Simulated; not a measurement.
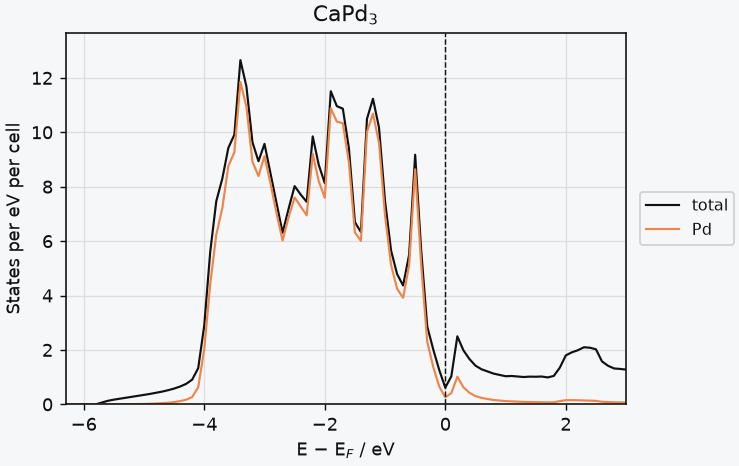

Density of states. Energies are counted from the Fermi level. The partial curves are projected on Löwdin-orthogonalised atomic shells; they sum to less than the total at higher energies, where shells without a projector contribute.

Structure: CaPd$_{3}$, space group I4/mmm (No. 139), 4 atoms in the cell; a = 4.97 Å, b = 4.97 Å, c = 4.97 Å, α = 129.74°, β = 129.74°, γ = 73.83°.

Level of theory: DFT r2SCAN, scalar-relativistic, plane waves, PAW, no spin polarisation, 16×16×16 k mesh, 500 eV cutoff, Gaussian smearing of 0.1 eV.

Question: What is the density of states at the Fermi level?

Answer: It is a metal. The density of states at the Fermi level isn't well fixed here: it changes fast, and within 0.3 eV it runs from 0.61 to 2.9 per eV and cell.

The structure is an invented one, so it need not be a known or stable phase.

Run time: the r2SCAN single point behind this (4 atoms in its input) needed 2.1 min of wall time on one thread of Intel Xeon 6975P-C (Granite Rapids), with a peak memory of 1.8 GiB. The host was shared with other jobs. The program was a development build.
